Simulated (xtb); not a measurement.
# Frequency calculation of CH$_{4}$AlIO$_{2}$

- system: CH$_{4}$AlIO$_{2}$, SMILES [OH][AlH][O]CI
- method: GFN-FF (xtb 6.7.1 later snapshot)

The geometry was optimised with GFN-FF.

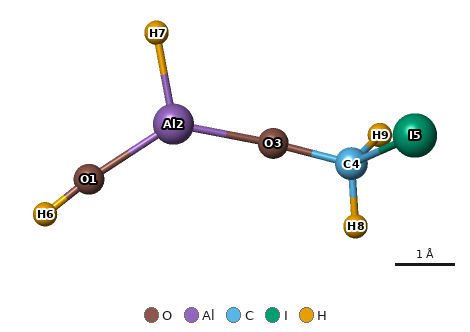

The structure as given in the input (ball-and-stick view, seen on its broad side; atoms are numbered from 1 in the order of the input). Sticks mark near contacts. Bond lengths as drawn: Al–H 1.60 Å, Al–O 1.75 to 1.76 Å, C–H 1.09 Å, C–I 2.12 Å, C–O 1.39 Å and H–O 0.97 Å.

The input (input.xyz):
```
9
CH4AlIO2
O     -0.82636     0.12956     2.66844
Al     0.30346     0.06077     1.33885
O      0.20899     0.16994    -0.41052
C      0.02230     0.13320    -1.78697
I      0.29500    -1.73706    -2.74749
H     -1.52246     0.17503     3.34652
H      1.79833    -0.24251     1.82690
H     -0.99508     0.46752    -1.99615
H      0.71585     0.84355    -2.23957
```

File detailed.inp:
```
$chrg 0
$spin 0
$hess
   isotope: 6,3.01605
$end
```

Launched with:
```bash
xtb input.xyz --gff --hess -I detailed.inp | tee input.out
```

The program's output:
```
* xtb version 6.7.1
   ID    Z sym.   atoms
    1    8 O      1, 3
    2   13 Al     2
    3    6 C      4
    4   53 I      5
    5    1 H      6-9
mass of atom  6  changed to 3.0160499999999999

           -------------------------------------------------
          |                Calculation Setup                |
           -------------------------------------------------

          program call               : xtb input.xyz --gff --hess -I detailed.inp
          coordinate file            : input.xyz
          omp threads                :                     1

          ==================== Thresholds ====================
          CN  :   150.00000
          rep :   500.00000
          disp:  2500.00000
          HB1 :   250.00000
          HB2 :   450.00000

          Pauling EN used:
          Z : 1  EN :  2.20
          Z : 6  EN :  2.55
          Z : 8  EN :  3.44
          Z :13  EN :  1.61
          Z :53  EN :  2.66
          electric field strengths (au): 0.000

           -------------------------------------------------
          |           Force Field Initialization            |
           -------------------------------------------------

          distances ...
          ----------------------------------------
          generating topology and atomic info file ...
          pair mat ...
          computing topology distances matrix with Floyd-Warshall algo ...
          making topology EEQ charges ...
          #fragments for EEQ constrain: 1
          ----------------------------------------
          generating topology and atomic info file ...
          pair mat ...
          computing topology distances matrix with Floyd-Warshall algo ...
          making topology EEQ charges ...
          #fragments for EEQ constrain: 1
          rings ...
          # BATM   28
          # H in HB   4

  atom   neighbors  erfCN metchar sp-hybrid imet pi  qest     coordinates
    1  O       2    1.92   0.00         3    0    0  -0.430   -1.561594    0.244833    5.042621
    2  Al      3    2.76   0.08         2    1    0   0.294    0.573456    0.114839    2.530060
    3  O       2    1.96   0.00         3    0    0  -0.340    0.394934    0.321140   -0.775770
    4  C       4    3.49   0.00         3    0    0   0.063    0.042141    0.251712   -3.376884
    5  I       1    1.04   0.00         0    0    0   0.017    0.557469   -3.282568   -5.192004
    6  H       1    0.97   0.01         0    0    0   0.243   -2.877032    0.330759    6.324006
    7  H       1    0.95   0.01         0    0    0   0.030    3.398351   -0.458277    3.452341
    8  H       1    0.98   0.01         0    0    0   0.061   -1.880429    0.883485   -3.772177
    9  H       1    0.98   0.01         0    0    0   0.061    1.352760    1.594078   -4.232174

          #atoms :   9
          #bonds :   8
          #angl  :   11
          #tors  :   0
          #nmol  :   1
          #optfrag :   1
           -------------------------------------------------
          |                   G F N - F F                   |
          |          A general generic force-field          |
          |                  Version 1.0.3                  |
           -------------------------------------------------
          Number of HB bonds (bound hydrogen)     10
          Number of HB bonds (unbound hydrogen)   2
          Number of XB bonds                      1

 E+G (total)                   0 d,  0 h,  0 min,  0.000 sec
 distance/D3 list               ...        0 min,  0.000 sec (  1.161%)
 non bonded repulsion           ...        0 min,  0.000 sec (  6.789%)
 dCN                            ...        0 min,  0.000 sec ( 10.477%)
 EEQ energy and q               ...        0 min,  0.000 sec ( 12.909%)
 D3                             ...        0 min,  0.000 sec ( 10.989%)
 EEQ gradient                   ...        0 min,  0.000 sec (  2.857%)
 bonds                          ...        0 min,  0.000 sec (  9.153%)
 bend and torsion               ...        0 min,  0.000 sec (  5.846%)
 bonded ATM                     ...        0 min,  0.000 sec (  3.576%)
 HB/XB (incl list setup)        ...        0 min,  0.000 sec ( 25.940%)

         :::::::::::::::::::::::::::::::::::::::::::::::::::::
         ::                     SUMMARY                     ::
         :::::::::::::::::::::::::::::::::::::::::::::::::::::
         :: total energy              -0.990420859027 Eh    ::
         :: gradient norm              0.000025239671 Eh/a0 ::
         ::.................................................::
         :: bond energy               -0.916506756921 Eh    ::
         :: angle energy               0.001263898778 Eh    ::
         :: torsion energy             0.000000000000 Eh    ::
         :: repulsion energy           0.049155066348 Eh    ::
         :: electrostat energy        -0.120996777303 Eh    ::
         :: dispersion energy         -0.003704891513 Eh    ::
         :: HB energy                 -0.000000404318 Eh    ::
         :: XB energy                  0.000000000000 Eh    ::
         :: bonded atm energy          0.000369005902 Eh    ::
         :: external energy            0.000000000000 Eh    ::
         :: add. restraining           0.000000000000 Eh    ::
         :: total charge              -0.000000000000 e     ::
         :::::::::::::::::::::::::::::::::::::::::::::::::::::

           -------------------------------------------------
          |                Numerical Hessian                |
           -------------------------------------------------
step length          :   0.00500
SCC accuracy         :   0.30000
Hessian scale factor :   1.00000
frozen atoms in %    :   0.00000    0
RMS gradient         :   0.00003
estimated CPU  time      0.00 min

writing file <hessian>, containing the non-mass-weighted Hessian matrix in atomic units (Eₕ/Bohr²).

 projected vibrational frequencies (cm⁻¹)
eigval :       -0.00    -0.00    -0.00    -0.00     0.00     0.00
eigval :       -2.65    32.51    42.68    60.41    99.59   171.13
eigval :      173.52   225.75   233.11   430.21   491.11   512.20
eigval :      671.31   980.48  1056.98  1127.76  1346.84  1580.92
eigval :     2226.89  2959.79  2999.40
           -------------------------------------------------
          |                Property Printout                |
           -------------------------------------------------

molecular dipole:
                 x           y           z       tot (Debye)
 q only:        0.032       0.110      -0.015       0.293
           -------------------------------------------------
          |               Frequency Printout                |
           -------------------------------------------------
 projected vibrational frequencies (cm⁻¹)
eigval :       -0.00    -0.00    -0.00    -0.00     0.00     0.00
eigval :       -2.65    32.51    42.68    60.41    99.59   171.13
eigval :      173.52   225.75   233.11   430.21   491.11   512.20
eigval :      671.31   980.48  1056.98  1127.76  1346.84  1580.92
eigval :     2226.89  2959.79  2999.40
 reduced masses (amu)
    1:      7.19    2:      6.12    3:     14.62    4:     49.64    5:     41.44    6:      6.67
    7:      4.64    8:      2.36    9:      3.07   10:      2.18   11:      4.77   12:      4.33
   13:      4.51   14:      2.31   15:      1.76   16:      6.19   17:      3.58   18:      1.32
   19:      9.75   20:      2.56   21:      1.11   22:      1.82   23:      1.24   24:      1.05
   25:      3.51   26:      1.06   27:      1.11
 IR intensities (km·mol⁻¹)
    1:      0.02    2:      0.02    3:      0.00    4:      0.00    5:      0.00    6:      0.01
    7:      0.04    8:      1.45    9:      2.35   10:      0.31   11:      5.83   12:     41.52
   13:     41.23   14:      4.01   15:      3.48   16:      0.80   17:      5.27   18:      0.34
   19:      2.18   20:      1.70   21:      1.68   22:      2.33   23:      0.79   24:     16.33
Molecule has no symmetry elements
It seems to be the C1 point group
   25:     81.26   26:      5.73   27:      3.22
 Raman intensities (Ä⁴*amu⁻¹)
    1:      0.00    2:      0.00    3:      0.00    4:      0.00    5:      0.00    6:      0.00
    7:      0.00    8:      0.00    9:      0.00   10:      0.00   11:      0.00   12:      0.00
   13:      0.00   14:      0.00   15:      0.00   16:      0.00   17:      0.00   18:      0.00
   19:      0.00   20:      0.00   21:      0.00   22:      0.00   23:      0.00   24:      0.00
   25:      0.00   26:      0.00   27:      0.00
 output can be read by thermo (or use thermo option).
 writing <g98.out> molden fake output.
 recommended (thermochemical) frequency scaling factor: 1.0
           -------------------------------------------------
          |             Thermodynamic Functions             |
           -------------------------------------------------

c1  symmetry found (for desy threshold:  0.10E+00) used in thermo
 inverting freq            1   2.7309585869170960

          ...................................................
          :                      SETUP                      :
          :.................................................:
          :  # frequencies                          21      :
          :  # imaginary freq.                       0      :
          :  linear?                             false      :
          :  only rotor calc.                    false      :
          :  symmetry                               c1      :
          :  rotational number                       1      :
          :  scaling factor                  1.0300000      :
          :  rotor cutoff                   50.0000000 cm⁻¹ :
          :  imag. cutoff                  -20.0000000 cm⁻¹ :
          :.................................................:

    mode    ω/cm⁻¹     T·S(HO)/kcal·mol⁻¹    T·S(FR)/kcal·mol⁻¹   T·S(vib)
   ------------------------------------------------------------------------
       1      2.73    -3.15744 (  0.00%)    -1.91509 (100.00%)    -1.91510
       2     33.49    -1.67299 ( 16.75%)    -1.17507 ( 83.25%)    -1.25848
       3     43.96    -1.51222 ( 37.41%)    -1.09450 ( 62.59%)    -1.25076
       4     62.22    -1.30752 ( 70.57%)    -0.99165 ( 29.43%)    -1.21457
       5    102.58    -1.01511 ( 94.66%)    -0.84359 (  5.34%)    -1.00595
       6    176.27    -0.70590 ( 99.36%)    -0.68325 (  0.64%)    -0.70575
       7    178.72    -0.69819 ( 99.39%)    -0.67915 (  0.61%)    -0.69807
       8    232.53    -0.55436 ( 99.79%)    -0.60120 (  0.21%)    -0.55446
       9    240.10    -0.53730 ( 99.81%)    -0.59170 (  0.19%)    -0.53740
   ------------------------------------------------------------------------

   temp. (K)  partition function   enthalpy   heat capacity  entropy
                                   cal/mol     cal/K/mol   cal/K/mol   J/K/mol
 298.15  VIB  0.246E+06             4582.434     20.090     33.257
         ROT  0.579E+06              888.727      2.981     29.348
         INT  0.142E+12             5471.161     23.070     62.605
         TR   0.891E+26             1481.212      4.968     41.842
         TOT                        6952.3738    28.0384   104.4469   437.0060

       T/K    H(0)-H(T)+PV         H(T)/Eh          T*S/Eh         G(T)/Eh
   ------------------------------------------------------------------------
    298.15    0.110793E-01    0.519679E-01    0.496261E-01    0.234179E-02
   ------------------------------------------------------------------------

         :::::::::::::::::::::::::::::::::::::::::::::::::::::
         ::                  THERMODYNAMIC                  ::
         :::::::::::::::::::::::::::::::::::::::::::::::::::::
         :: total free energy          -0.988079067438 Eh   ::
         ::.................................................::
         :: total energy               -0.990420859027 Eh   ::
         :: zero point energy           0.040888594280 Eh   ::
         :: G(RRHO) w/o ZPVE           -0.038546802691 Eh   ::
         :: G(RRHO) contrib.            0.002341791589 Eh   ::
         :::::::::::::::::::::::::::::::::::::::::::::::::::::

           -------------------------------------------------
          | TOTAL ENERGY               -0.990420859027 Eh   |
          | TOTAL ENTHALPY             -0.938452951846 Eh   |
          | TOTAL FREE ENERGY          -0.988079067438 Eh   |
          | GRADIENT NORM               0.000025239671 Eh/α |
           -------------------------------------------------
########################################################################
[WARNING] Runtime exception occurred
-1- gfnff_setup: Could not read topology file.
########################################################################

------------------------------------------------------------------------
------------------------------------------------------------------------
 total:
 *  cpu-time:     0 d,  0 h,  0 min,  0.007 sec
 * ratio c/w:     1.000 speedup
 SCF:
 *  cpu-time:     0 d,  0 h,  0 min,  0.000 sec
 * ratio c/w:     0.994 speedup
 analytical hessian:
 *  cpu-time:     0 d,  0 h,  0 min,  0.003 sec
 * ratio c/w:     1.000 speedup
```

Standard error:
```
normal termination of xtb
```

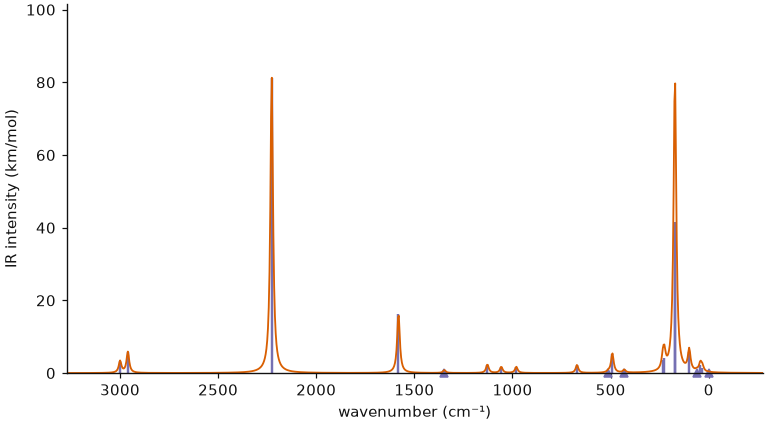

Harmonic infrared spectrum, unscaled: sticks (degenerate modes added up, dark ones marked on the axis) with a Lorentzian envelope of 16 cm⁻¹ full width, scaled to the tallest stick. 21 modes from 3i to 2999 cm⁻¹, none imaginary beyond the noise of the force constants (under 8i cm⁻¹). The strongest line is at 2227 cm⁻¹ (81 km/mol).

Summary:

```json
{"quantity": "outcome", "value": "converged"}
{"quantity": "total energy", "value": "−0.990421 hartree"}
{"quantity": "dispersion energy", "value": "−0.003705 hartree"}
{"quantity": "zero-point energy", "value": "0.040889 hartree"}
{"quantity": "dipole moment", "value": "0.29 D"}
{"quantity": "wavenumbers, lowest and highest", "value": "3i and 2999 cm⁻¹"}
{"quantity": "hardware", "value": "1 thread of Arm Neoverse V1, 24 GiB of memory available, shared host"}
{"quantity": "peak memory", "value": "0.072 GiB"}
```
